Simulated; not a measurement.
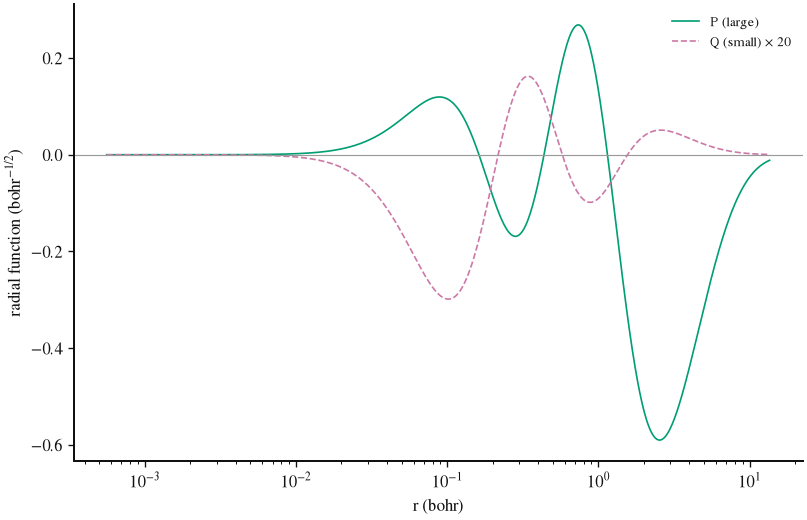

The neutral thorium atom; electrons: [Rn] 6d2 7s2 (open shells shared over both j by 2j + 1). All numbers are computed, not measured: Dirac Kohn-Sham, Slater X-alpha with alpha = 0.619, spin-unpolarised, spherical densities, finite nucleus (the in-house radial solver).

```
Z 90
configuration [Rn] 6d2 7s2
relativity Dirac
functional xalpha 0.619
spin unpolarised
j_filling average
nucleus finite rms 5.7848 fm
c 137.035999084
```

The plot shows the large and small radial components of one occupied spinor.

### Which spinor (n, l, j) is it?

It is 6d5/2. The spinor has κ = −3: the large component has l = 2 and 3 radial nodes (r = 0.162, 0.437 and 1.15 bohr), the small one has l = 3. The small component carries 0.0056 % of the norm; ⟨r⟩ = 3.40 bohr and the eigenvalue is −1.77 eV. The nodes of P give n − l − 1 and its extent picks the shell; Q has as many nodes as P for κ < 0 and one more for κ > 0.

The run behind this took 0.19 s on one thread (processor not recorded).
